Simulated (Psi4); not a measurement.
## CClFGeN: single-point calculation

System: CClFGeN, multiplicity 2.
Method: wB97M-V/def2-TZVPD, UKS (Psi4 1.11).

The geometry comes from this level: PBE0-D4/def2-TZVP.

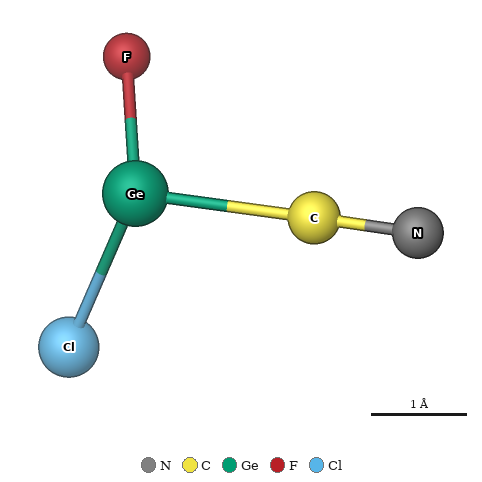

The structure (ball-and-stick view, seen at a tilt). Sticks mark near contacts. Bond lengths as drawn: Cl–Ge 2.13 Å, C–Ge 1.93 Å, C–N 1.15 Å and F–Ge 1.73 Å.

## Input file (cclfgen.py)
```python
import psi4

psi4.set_memory('1600 MB')
psi4.set_num_threads(1)
psi4.set_output_file('output.dat', False)

mol = psi4.geometry("""
0 2
N      2.21060162    -2.51881595     2.94230358
C      1.22397561    -1.42674322     1.33660329
Ge    -0.11943069     0.24037316    -1.61269227
F     -3.25429736    -0.64817606    -1.72607584
Cl     0.03307021     4.21427823    -1.01856238
units bohr
symmetry c1
""")

options = {'basis': 'def2-TZVPD', 'reference': 'uks', 'puream': True, 'scf_type': 'df', 'dft_radial_points': 50, 'dft_spherical_points': 194, 'maxiter': 100}
psi4.set_options(options)

energy_value = psi4.energy("wb97m-v", molecule=mol)
print('E =', round(energy_value, 9))
for k, v in sorted(psi4.core.scalar_variables().items()):
    print(f'{k:45s} {v:18.10f}')
```

Launch command:
```bash
python cclfgen.py
```

## What the program printed
```
Psi4 1.11 release

   => Loading Basis Set <=

    Name: DEF2-TZVPD
    Role: ORBITAL
    Keyword: BASIS

         ---------------------------------------------------------
                                   SCF
                              UKS Reference
                        1 Threads,   1525 MiB Core
         ---------------------------------------------------------

  ==> Geometry <==

    Molecular point group: c1
    Full point group: C1

    Geometry (in Bohr), charge = 0, multiplicity = 2:

       Center              X                  Y                   Z               Mass
    ------------   -----------------  -----------------  -----------------  -----------------
         N            2.365617047374    -3.171423415708     3.789538247113    14.003074004430
         C            1.378991037374    -2.079350685708     2.183837957113    12.000000000000
         GE           0.035584737374    -0.412234305708    -0.765457602887    73.921177761000
         F           -3.099281932626    -1.300783525708    -0.878841172887    18.998403162730
         CL           0.188085637374     3.561670764292    -0.171327712887    34.968852682000

  Running in c1 symmetry.

  Rotational constants: A =      0.12480  B =      0.06913  C =      0.04960 [cm^-1]
  Rotational constants: A =   3741.46465  B =   2072.56857  C =   1487.09486 [MHz]
  Nuclear repulsion =  409.391810799970472

  Charge       = 0
  Multiplicity = 2
  Electrons    = 71
  Nalpha       = 36
  Nbeta        = 35

  ==> Algorithm <==

  SCF Algorithm Type is DF.
  DIIS enabled.
  MOM disabled.
  Fractional occupation disabled.
  Guess Type is SAD.
  Energy threshold   = 1.00e-06
  Density threshold  = 1.00e-06
  Integral threshold = 1.00e-12

  ==> Primary Basis <==

  Basis Set: DEF2-TZVPD
    Blend: DEF2-TZVPD
    Number of shells: 74
    Number of basis functions: 214
    Number of Cartesian functions: 246
    Spherical Harmonics?: true
    Max angular momentum: 3

  ==> DFT Potential <==

   => LibXC <=

    Version 7.1.2

   => Composite Functional: WB97M-V <=

    wB97M-V Hyb-GGA Exchange-Correlation Functional

    Deriv               =              1
    GGA                 =           TRUE
    Meta                =           TRUE

    Exchange Hybrid     =           TRUE
    MP2 Hybrid          =          FALSE

   => Exchange-Correlation Functionals <=

    1.0000   wB97M-V exchange-correlation functional

   => Exact (HF) Exchange <=

    0.8500            HF,LR [omega = 0.3000]
    0.1500               HF

   => LibXC Density Thresholds  <==

    XC_HYB_MGGA_XC_WB97M_V:  1.00E-13

   => VV10 Non-Local Parameters <=

    VV10 B              =     6.0000E+00
    VV10 C              =     1.0000E-02

   => Molecular Quadrature <=

    Radial Scheme          =       TREUTLER
    Pruning Scheme         =           NONE
    Nuclear Scheme         =       TREUTLER

    Blocking Scheme        =         OCTREE
    BS radius alpha        =              1
    Pruning alpha          =              1
    Radial Points          =             50
    Spherical Points       =            194
    Total Points           =          47602
    Total Blocks           =            435
    Max Points             =            255
    Max Functions          =            206
    Weights Tolerance      =       1.00E-15

   => Loading Basis Set <=

    Name: (DEF2-TZVPD AUX)
    Role: JKFIT
    Keyword: DF_BASIS_SCF

  ==> Integral Setup <==

  DFHelper Memory: AOs need 0.621 GiB; user supplied 0.621 GiB.
  SCF_SUBTYPE=INCORE selected. In-core MEM_DF algorithm will be used.
  Using in-core AOs.

  ==> MemDFJK: Density-Fitted J/K Matrices <==

    J tasked:                   Yes
    K tasked:                   Yes
    wK tasked:                  Yes
    Omega:                3.000E-01
    Memory [MiB]:               635
    Algorithm:                 Core
    Schwarz Cutoff:           1E-12
    Mask sparsity (%):       4.8913
    Fitting Condition:        1E-10

   => Auxiliary Basis Set <=

  Basis Set: (DEF2-TZVPD AUX)
    Blend: DEF2-UNIVERSAL-JKFIT
    Number of shells: 173
    Number of basis functions: 623
    Number of Cartesian functions: 801
    Spherical Harmonics?: true
    Max angular momentum: 5

  Cached 50.1% of DFT collocation blocks in 0.279 [GiB].

  Minimum eigenvalue in the overlap matrix is 9.0152665326E-05.
  Reciprocal condition number of the overlap matrix is 1.1128084158E-05.
    Using symmetric orthogonalization.

  ==> Pre-Iterations <==

  SCF Guess: Superposition of Atomic Densities via on-the-fly atomic UHF (no occupation information).

   -------------------------
    Irrep   Nso     Nmo
   -------------------------
     A        214     214
   -------------------------
    Total     214     214
   -------------------------

  ==> Iterations <==

                           Total Energy        Delta E     RMS |[F,P]|

   @DF-UKS iter SAD: -2725.71031678184227   -2.72571e+03   0.00000e+00
   @DF-UKS iter   1: -2728.41967727201063   -2.70936e+00   1.38900e-02 DIIS/ADIIS
   @DF-UKS iter   2: -2727.60188021556996    8.17797e-01   1.97444e-02 DIIS/ADIIS
   @DF-UKS iter   3: -2729.83900535819157   -2.23713e+00   5.95851e-04 DIIS/ADIIS
   @DF-UKS iter   4: -2729.84529488088401   -6.28952e-03   3.72047e-04 DIIS/ADIIS
   @DF-UKS iter   5: -2729.84783322774410   -2.53835e-03   1.22214e-04 DIIS/ADIIS
   @DF-UKS iter   6: -2729.84831705244051   -4.83825e-04   5.49274e-05 DIIS
   @DF-UKS iter   7: -2729.84849183478218   -1.74782e-04   2.75533e-05 DIIS
   @DF-UKS iter   8: -2729.84856659966454   -7.47649e-05   1.73207e-05 DIIS
   @DF-UKS iter   9: -2729.84858320744070   -1.66078e-05   5.46323e-06 DIIS
   @DF-UKS iter  10: -2729.84858733451983   -4.12708e-06   1.48269e-06 DIIS
   @DF-UKS iter  11: -2729.84858756816448   -2.33645e-07   6.17102e-07 DIIS
  Energy and wave function converged.

  ==> Post-Iterations <==

   Electrons on quadrature grid:
      Nalpha   =   35.9999407628 ; deviation = -5.924e-05
      Nbeta    =   34.9999418443 ; deviation = -5.816e-05
      Ntotal   =   70.9998826071 ; deviation = -1.174e-04

   @Spin Contamination Metric:   2.542160361E-03
   @S^2 Expected:                7.500000000E-01
   @S^2 Observed:                7.525421604E-01
   @S   Expected:                5.000000000E-01
   @S   Observed:                5.000000000E-01

    Orbital Energies [Eh]
    ---------------------

    Alpha Occupied:

       1A   -399.442359     2A   -101.910551     3A    -50.168843
       4A    -44.574697     5A    -44.573213     6A    -44.573025
       7A    -24.922189     8A    -14.544722     9A    -10.401538
      10A     -9.683516    11A     -7.387532    12A     -7.381146
      13A     -7.380516    14A     -6.505587    15A     -4.641742
      16A     -4.639149    17A     -4.638724    18A     -1.448691
      19A     -1.435964    20A     -1.434780    21A     -1.433211
      22A     -1.432084    23A     -1.319968    24A     -1.061963
      25A     -0.987192    26A     -0.750141    27A     -0.624128
      28A     -0.581892    29A     -0.572332    30A     -0.543681
      31A     -0.502607    32A     -0.494096    33A     -0.482652
      34A     -0.470867    35A     -0.463402    36A     -0.378555

    Alpha Virtual:

      37A      0.010431    38A      0.012243    39A      0.036761
      40A      0.052715    41A      0.059188    42A      0.064683
      43A      0.086011    44A      0.095929    45A      0.099544
      46A      0.104917    47A      0.131091    48A      0.138358
      49A      0.150363    50A      0.154318    51A      0.160693
      52A      0.173574    53A      0.183796    54A      0.201656
      55A      0.205725    56A      0.212843    57A      0.238729
      58A      0.249068    59A      0.261903    60A      0.267322
      61A      0.284728    62A      0.289198    63A      0.296666
      64A      0.301602    65A      0.308998    66A      0.326128
      67A      0.344604    68A      0.380852    69A      0.400098
      70A      0.421783    71A      0.431922    72A      0.434570
      73A      0.449821    74A      0.473837    75A      0.487509
      76A      0.494875    77A      0.504522    78A      0.515101
      79A      0.537114    80A      0.547290    81A      0.561950
      82A      0.576484    83A      0.588685    84A      0.615681
      85A      0.620845    86A      0.639487    87A      0.660662
      88A      0.665833    89A      0.675273    90A      0.690808
      91A      0.697156    92A      0.710726    93A      0.723960
      94A      0.732324    95A      0.756618    96A      0.762573
      97A      0.784135    98A      0.792191    99A      0.817201
     100A      0.831328   101A      0.851405   102A      0.884904
     103A      0.924481   104A      0.947509   105A      0.974092
     106A      0.990932   107A      1.005572   108A      1.032388
     109A      1.077581   110A      1.085021   111A      1.152139
     112A      1.179020   113A      1.198857   114A      1.218951
     115A      1.230945   116A      1.245319   117A      1.293048
     118A      1.334822   119A      1.348192   120A      1.389901
     121A      1.441627   122A      1.477938   123A      1.500547
     124A      1.513135   125A      1.538389   126A      1.582749
     127A      1.640726   128A      1.725819   129A      1.753328
     130A      1.787591   131A      1.923338   132A      1.942014
     133A      2.001015   134A      2.003894   135A      2.019477
     136A      2.042468   137A      2.054208   138A      2.118725
     139A      2.145032   140A      2.150275   141A      2.176455
     142A      2.216343   143A      2.262466   144A      2.320388
     145A      2.379684   146A      2.407290   147A      2.435331
     148A      2.446372   149A      2.475617   150A      2.494443
     151A      2.497167   152A      2.512570   153A      2.596485
     154A      2.634715   155A      2.643241   156A      2.710539
     157A      2.718710   158A      2.740113   159A      2.830297
     160A      2.855977   161A      2.894195   162A      2.926554
     163A      2.963667   164A      3.004146   165A      3.034367
     166A      3.077740   167A      3.145333   168A      3.161471
     169A      3.163162   170A      3.193051   171A      3.399054
     172A      3.483725   173A      3.510939   174A      3.555829
     175A      3.657344   176A      3.697695   177A      3.897868
     178A      4.036421   179A      4.036629   180A      4.164113
     181A      4.232395   182A      4.283474   183A      4.583623
     184A      4.589323   185A      4.792128   186A      4.794720
     187A      4.920053   188A      5.098226   189A      5.133402
     190A      5.268170   191A      5.564827   192A      5.579463
     193A      5.595442   194A      5.906629   195A      6.343158
     196A      6.977225   197A      6.978733   198A      6.983695
     199A      6.999241   200A      7.084531   201A      7.104645
     202A      7.198654   203A      8.577704   204A      8.599019
     205A      8.676907   206A      8.708355   207A      9.094292
     208A     10.977817   209A     11.005878   210A     11.305330
     211A     23.149185   212A     25.741392   213A     32.687611
     214A     57.559617

    Beta Occupied:

       1A   -399.440777     2A   -101.909219     3A    -50.168033
       4A    -44.572874     5A    -44.572298     6A    -44.572251
       7A    -24.919143     8A    -14.543829     9A    -10.399447
      10A     -9.682390    11A     -7.384315    12A     -7.379716
      13A     -7.379349    14A     -6.503168    15A     -4.638560
      16A     -4.637743    17A     -4.636586    18A     -1.445888
      19A     -1.433611    20A     -1.430585    21A     -1.430372
      22A     -1.429498    23A     -1.313677    24A     -1.059200
      25A     -0.980510    26A     -0.730968    27A     -0.611509
      28A     -0.573126    29A     -0.561365    30A     -0.533249
      31A     -0.493774    32A     -0.485067    33A     -0.480262
      34A     -0.465369    35A     -0.460144

    Beta Virtual:

      36A     -0.112797    37A      0.017647    38A      0.019028
      39A      0.037860    40A      0.052855    41A      0.061004
      42A      0.065545    43A      0.086771    44A      0.096212
      45A      0.100462    46A      0.105961    47A      0.133609
      48A      0.142038    49A      0.151939    50A      0.162281
      51A      0.163883    52A      0.173341    53A      0.186109
      54A      0.205440    55A      0.209148    56A      0.213826
      57A      0.238552    58A      0.249776    59A      0.263811
      60A      0.267633    61A      0.285730    62A      0.289806
      63A      0.299141    64A      0.303178    65A      0.309711
      66A      0.326943    67A      0.346601    68A      0.384879
      69A      0.403069    70A      0.423246    71A      0.435710
      72A      0.441060    73A      0.451107    74A      0.474956
      75A      0.490383    76A      0.495902    77A      0.507331
      78A      0.516468    79A      0.539346    80A      0.548367
      81A      0.563932    82A      0.577838    83A      0.589594
      84A      0.616693    85A      0.621749    86A      0.640068
      87A      0.663409    88A      0.669854    89A      0.678266
      90A      0.694365    91A      0.698664    92A      0.713631
      93A      0.726416    94A      0.735310    95A      0.757757
      96A      0.767985    97A      0.785465    98A      0.795126
      99A      0.817629   100A      0.833545   101A      0.854223
     102A      0.888717   103A      0.927820   104A      0.951549
     105A      0.980162   106A      0.994214   107A      1.008124
     108A      1.035459   109A      1.080265   110A      1.099022
     111A      1.156366   112A      1.185885   113A      1.214376
     114A      1.228888   115A      1.255121   116A      1.259227
     117A      1.298796   118A      1.347895   119A      1.360730
     120A      1.400286   121A      1.453556   122A      1.489961
     123A      1.502831   124A      1.520985   125A      1.542459
     126A      1.594289   127A      1.641750   128A      1.728394
     129A      1.755988   130A      1.789965   131A      1.926870
     132A      1.945427   133A      2.004198   134A      2.008148
     135A      2.026991   136A      2.047531   137A      2.058515
     138A      2.121635   139A      2.148260   140A      2.153633
     141A      2.181492   142A      2.222048   143A      2.268741
     144A      2.323485   145A      2.383409   146A      2.415045
     147A      2.439001   148A      2.451147   149A      2.480685
     150A      2.498680   151A      2.502082   152A      2.518571
     153A      2.602014   154A      2.636840   155A      2.645189
     156A      2.716465   157A      2.721224   158A      2.748629
     159A      2.844830   160A      2.869181   161A      2.905351
     162A      2.933944   163A      2.974685   164A      3.013160
     165A      3.039261   166A      3.081614   167A      3.153734
     168A      3.165566   169A      3.167044   170A      3.201297
     171A      3.408640   172A      3.487801   173A      3.515196
     174A      3.562896   175A      3.659973   176A      3.700789
     177A      3.903799   178A      4.038676   179A      4.038899
     180A      4.177193   181A      4.237162   182A      4.288558
     183A      4.586210   184A      4.591865   185A      4.794939
     186A      4.797512   187A      4.922152   188A      5.102595
     189A      5.134689   190A      5.271665   191A      5.568930
     192A      5.583506   193A      5.598017   194A      5.910527
     195A      6.345442   196A      6.981706   197A      6.983181
     198A      6.987653   199A      7.003483   200A      7.090584
     201A      7.109079   202A      7.204306   203A      8.584283
     204A      8.606434   205A      8.687761   206A      8.715268
     207A      9.103709   208A     10.980088   209A     11.007087
     210A     11.308860   211A     23.151732   212A     25.742623
     213A     32.688400   214A     57.562446

    Final Occupation by Irrep:
              A
    DOCC [    35 ]
    SOCC [     1 ]
    NA   [    36 ]
    NB   [    35 ]

  @DF-UKS Final Energy: -2729.84858756816448

   => Energetics <=

    Nuclear Repulsion Energy =            409.3918107999704716
    One-Electron Energy =               -4608.5218959853809793
    Two-Electron Energy =                1570.4307859046584781
    DFT Exchange-Correlation Energy =    -101.4428348170760756
    Empirical Dispersion Energy =           0.0000000000000000
    VV10 Nonlocal Energy =                  0.2935465296630179
    Total Energy =                      -2729.8485875681644757

  UHF NO Occupations:
  HONO-2 :   34  A 1.9997312
  HONO-1 :   35  A 1.9993060
  HONO-0 :   36  A 1.0000000
  LUNO+0 :   37  A 0.0006940
  LUNO+1 :   38  A 0.0002688
  LUNO+2 :   39  A 0.0001815
  LUNO+3 :   40  A 0.0000299

Computation Completed

Properties will be evaluated at   0.000000,   0.000000,   0.000000 [a0]

Properties computed using the SCF density matrix

 Multipole Moments:

 ------------------------------------------------------------------------------------
     Multipole            Electronic (a.u.)      Nuclear  (a.u.)        Total (a.u.)
 ------------------------------------------------------------------------------------

 L = 1.  Multiply by 2.5417464519 to convert [e a0] to [Debye]
 Dipole X            :         -1.1188382            1.2758956            0.1570573
 Dipole Y            :         -0.5692677            0.9737855            0.4045177
 Dipole Z            :         -5.3163973            4.3130105           -1.0033868
 Magnitude           :                                                    1.0932002

 ------------------------------------------------------------------------------------

	total time  =        108 seconds =       1.80 minutes
```

## Key numbers

- outcome: converged
- total energy: −2729.848588 hartree
- basis functions: 214
- ⟨S²⟩: 0.753
- dipole moment: 2.78 D
- hardware: 1 thread of Intel Xeon @ 2.50GHz (Skylake/Cascade Lake), 12 GiB of memory available, shared host
- wall time: 1.8 min
- peak memory: 1.2 GiB
